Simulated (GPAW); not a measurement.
# Full monolayers on Pt(100): dipole and work function

One adsorbate to each surface atom of Pt(100). How do the overlayers move the work function, and does the slab's dipole account for it?

How it was computed: GPAW 26.7.0, plane waves with PAW setups, PBE; 4 layers of Pt at the tabulated lattice constant, the lower ones held, adsorbate and upper ones relaxed in a 1×1 cell of 7.683 Å², a dipole layer in the vacuum. The dipole counts positive along the outward normal of the covered face; e/ε0 = 180.95 V Å.

What came out, but for one run:

```tsv
adsorbate	height (Å)	dipole (e Å)	bare face (eV)	covered face (eV)
CO	1.23	−0.0465	5.68	6.78
C	0.85	−0.0159	5.68	6.05
Cl	2.07	−0.0150	5.64	5.99
H	1.56	0.0165	5.65	5.26
Mg	1.84	0.0740	5.65	3.90
Li	1.66	0.1277	5.63	2.63
B	0.69	0.0711	5.64	?
```

To predict: What is the work function of the face covered with B?

Worked answer. A layer of dipoles p on area A makes a potential step of −e p/(ε0 A), so the covered face lies below the bare one by 180.95 × 0.0711 / 7.683 = 1.67 eV, which gives 5.64 − 1.67 = 3.97 eV; the run gives 3.96 eV. Over the whole set the covered face runs from 6.78 eV (CO) to 2.63 eV (Li), while the bare lower face stays between 5.63 and 5.68 eV. Among the 6 single atoms the step follows the electronegativity closely (r = 0.92); CO stands apart, since a molecule brings its own dipole. The agreement is built in: with a dipole layer the step equals the dipole term up to numerical noise, so it checks the arithmetic, not the physics.

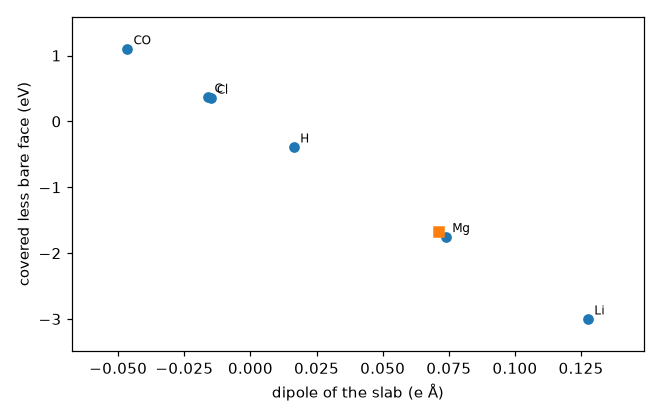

Step between the faces against the dipole; the square is the withheld run.

**Limits.** One starting site was tried for each adsorbate, and a full monolayer is often more than a real surface holds. 4 layers are thin, so the bare face feels the overlayer. No run was spin-polarised, so magnetic states weren't tested.

Measured cost of this study's runs, whether or not they are used above (GPAW, PBE, k-mesh 11×11), on shared hosts:

| run | formula | atoms | cutoff | hardware | wall time |
| --- | --- | --- | --- | --- | --- |
| relaxation | Pt4C | 5 | 500 eV | 1 thread of Arm Neoverse V1 | 37 min |
| whole script | Pt4C | 5 | 500 eV | 1 thread of Arm Neoverse V1 | 3.1 min |
| relaxation | HPt4 | 5 | 500 eV | 1 thread of Arm Neoverse N1 | 37 min |
| whole script | HPt4 | 5 | 500 eV | 1 thread of Arm Neoverse N1 | 13 min |
| relaxation | MgPt4 | 5 | 400 eV | 1 thread of AMD EPYC 7R13 (Zen 3) | 7.1 min |
| whole script | MgPt4 | 5 | 400 eV | 1 thread of AMD EPYC 7R13 (Zen 3) | 88 s |
| relaxation | BPt4 | 5 | 500 eV | 1 thread of Arm Neoverse V2 | 25 min |
| whole script | BPt4 | 5 | 500 eV | 1 thread of Arm Neoverse V2 | 3 min |
| relaxation | Pt4Cl | 5 | 400 eV | 1 thread of Arm Neoverse V1 | 32 min |
| whole script | Pt4Cl | 5 | 400 eV | 1 thread of Arm Neoverse V1 | 2.7 min |
| relaxation | LiPt4 | 5 | 400 eV | 1 thread of Arm Neoverse V1 | 42 min |
| whole script | LiPt4 | 5 | 400 eV | 1 thread of Arm Neoverse V1 | 5.6 min |
| relaxation | Pt4CO | 6 | 500 eV | 1 thread of Arm Neoverse V2 | 50 min |
| whole script | Pt4CO | 6 | 500 eV | 1 thread of Arm Neoverse V2 | 4.8 min |

[Logs are printed without paths, hosts, clocks, repeated set-up lines and the standing remarks that a program may print on its own settings, such as how far it seeks lower states.]
